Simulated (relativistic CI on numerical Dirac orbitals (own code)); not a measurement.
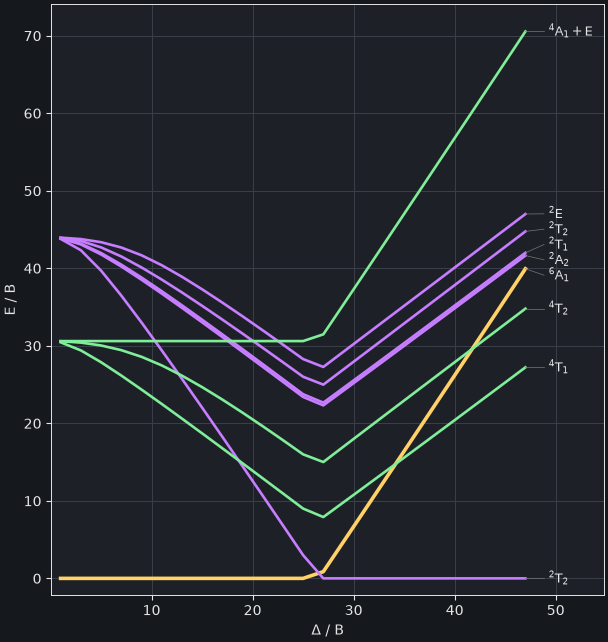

Energies of the terms of d⁵ in an octahedral field as Δ is swept, with B = 410 cm⁻¹, C = 1,690 cm⁻¹. Parametric ligand-field model of a d shell (Racah B and C, crystal field, no spin-orbit coupling), computed by exact diagonalisation. Parity subscripts are left off.

> What does the diagram show?

The ground state changes: ⁶A₁ from Δ/B = 1.00, then ²T₂ from Δ/B = 27.0. This is a change of spin, from S = 2.5 to S = 0.5, between Δ/B = 25.0 and Δ/B = 27.0. At Δ/B = 43.0 the lowest spin-allowed transitions from ²T₂ go to ²A₂ at 15,500 cm⁻¹ (646 nm), ²T₁ at 15,600 cm⁻¹ (640 nm) and ²T₂ at 16,700 cm⁻¹ (598 nm).
